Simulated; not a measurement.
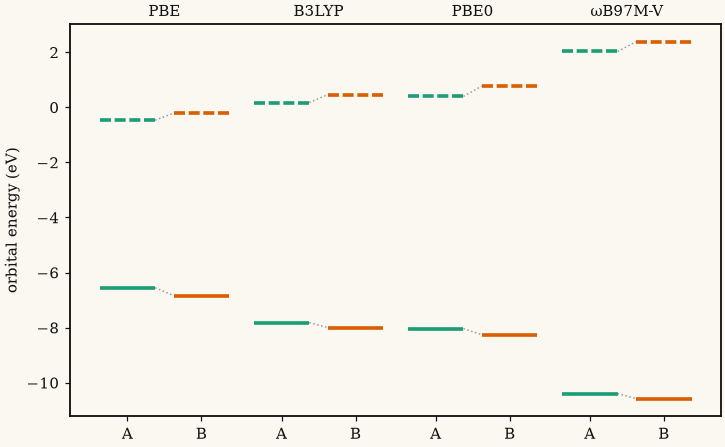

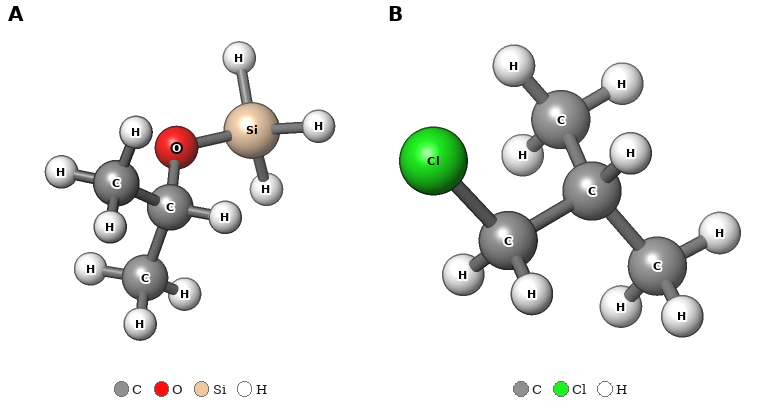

One change: A, C₃H₁₀OSi (SMILES CC(C)O[SiH3]), becomes B, C₄H₉Cl (SMILES CC(C)CCl). SiH₃O (bound through O) on C is replaced by CH₂Cl (bound through C). HOMO (solid) and LUMO (dashed) computed in def2-TZVPP at PBE0-D4/def2-TZVP geometries, both minima by their frequencies, gas phase. Empty levels above zero depend strongly on the basis.

> What does the change do to HOMO and LUMO?

PBE: the HOMO falls by 0.29 eV, the LUMO rises by 0.26 eV, and the separation goes from 6.08 to 6.63 eV. B3LYP: the HOMO falls by 0.18 eV, the LUMO rises by 0.29 eV, and the separation goes from 7.99 to 8.46 eV. PBE0: the HOMO falls by 0.22 eV, the LUMO rises by 0.37 eV, and the separation goes from 8.43 to 9.03 eV. ωB97M-V: the HOMO falls by 0.18 eV, the LUMO rises by 0.36 eV, and the separation goes from 12.42 to 12.96 eV.

> Do the functionals agree on the effect?

They agree on the direction for both levels; the HOMO shift lies between −0.29 and −0.18 eV and the LUMO shift between 0.26 and 0.37 eV, while the separations themselves differ by up to 6.3 eV between functionals.

Known limits of this run: one conformer of each flexible molecule.
